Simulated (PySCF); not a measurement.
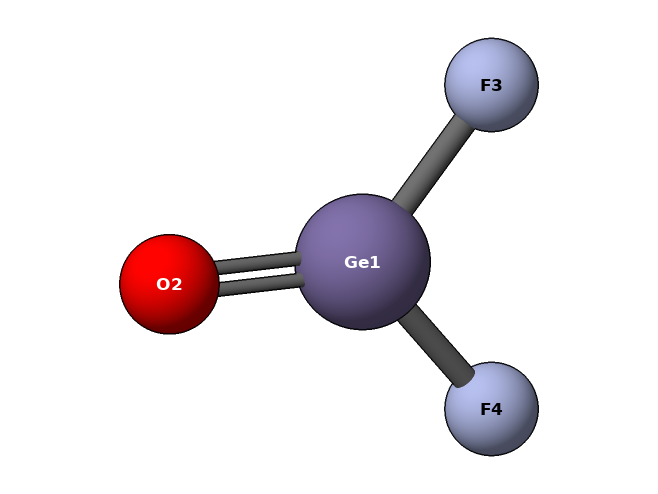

The questions are on atomic polar tensor charges. The geometry was computed by an optimisation with PBE0/def2-TZVP. Level of theory: RKS-based PBE0, Ge def2-TZVP, O def2-TZVP, F def2-TZVP; non-relativistic; density fitting (PySCF 2.14.0).

List the atomic polar tensor charges.

| atom | value (e) |
| --- | --- |
| Ge1 | 1.77 |
| O2 | −0.61 |
| F3 | −0.58 |
| F4 | −0.58 |

Cost: the PySCF run behind this (4 atoms in its input) took 34 s on 4 threads (processor not recorded).
